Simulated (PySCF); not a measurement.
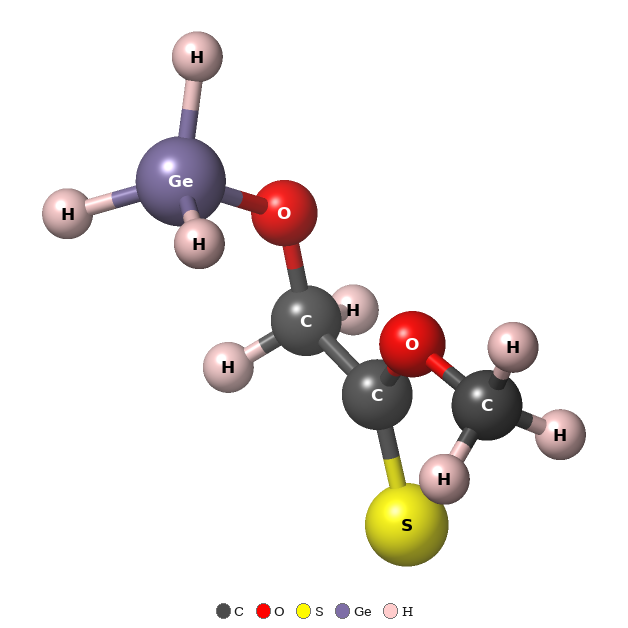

Geometry: an image of a reaction path computed with GFN2-xTB, not a minimum. Properties computed with PBE0/pcSseg-1, gas phase (PySCF 2.14.0).

What does the calculation give?

The species is C₃H₈GeO₂S (`COC(=S)C[O][GeH3]`).
- dipole moment: 2.36 D
- HOMO energy (Kohn–Sham orbital): −6.63 eV
- LUMO energy (Kohn–Sham orbital): −1.30 eV
- HOMO–LUMO gap: 5.33 eV

Timing: the PBE0/pcSseg-1 NMR shielding run behind this (15 atoms in its input) took 24 s of wall time on one thread of Intel Xeon Platinum 8581C, with a peak memory of 0.93 GiB. The host was shared, so the time is rough.
